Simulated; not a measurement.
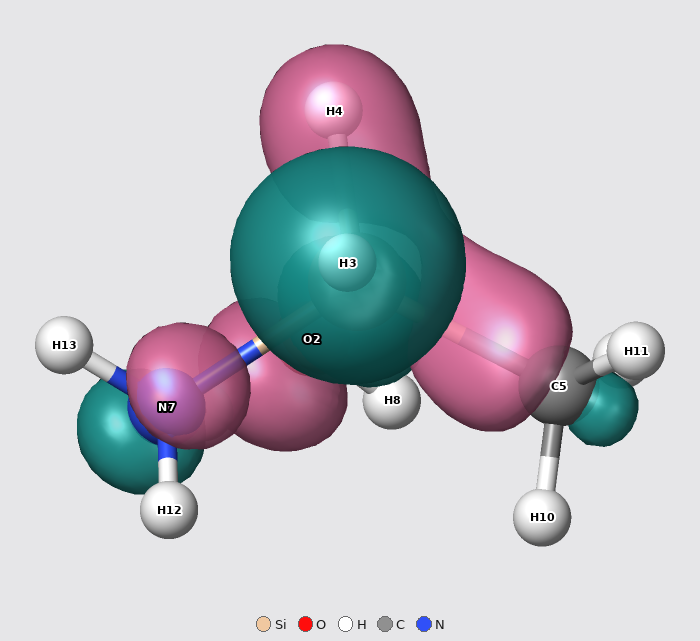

Figure. CH8NSi···OH. The HOMO at ±0.15 Å⁻³ᐟ² (teal and pink are the two phases), seen from one side.

A transition-state structure; geometry: PBE0-D4/def2-TZVP.

Level of theory: RKS PBE0-D4/def2-TZVPP.

Input file:

```
crystal:
  periodic: [false, false, false]
  atoms:
    - {symbol: Si, position_ang: [-0.368498, -0.452440, 0.450798]}
    - {symbol: O, position_ang: [-1.056908, 0.811042, -1.013811]}
    - {symbol: H, position_ang: [0.262712, -1.609264, 1.217170]}
    - {symbol: H, position_ang: [-1.796184, -0.687194, 0.774147]}
    - {symbol: C, position_ang: [0.612810, 0.960529, 1.201932]}
    - {symbol: H, position_ang: [-0.358759, -0.100833, -1.598786]}
    - {symbol: N, position_ang: [0.143657, -1.127648, -1.234614]}
    - {symbol: H, position_ang: [-0.746696, 1.717526, -1.011141]}
    - {symbol: H, position_ang: [0.050695, 1.895932, 1.220115]}
    - {symbol: H, position_ang: [1.523794, 1.131483, 0.617687]}
    - {symbol: H, position_ang: [0.924391, 0.708891, 2.217506]}
    - {symbol: H, position_ang: [1.140317, -1.264327, -1.345628]}
    - {symbol: H, position_ang: [-0.331230, -1.983598, -1.495475]}
basis:
  gaussian: {orbitals: def2-TZVPP}
hamiltonian: {xc: pbe0, dispersion: d4}
output: {orbitals: {seedname: orbitals}}
```

Run with:

```sh
dft run in.yaml --threads 4 --pin off --events-out ev --progress --plain --max-ram 9574MiB
```

Q: Describe this orbital and give its energy.

A: By Hirshfeld shares it lies mainly on H3 (about 30 %), Si1 (about 20 %), O2 (about 20 %), N7 (about 10 %), C5 (about 10 %) and H4 (about 5 %). Its energy is −6.96 eV.

Cost: the PBE0-D4/def2-TZVPP run behind this (13 atoms in its input) needed 3.3 s of wall time on 4 threads of Arm Neoverse V1. The host was shared, and the program was a development build.
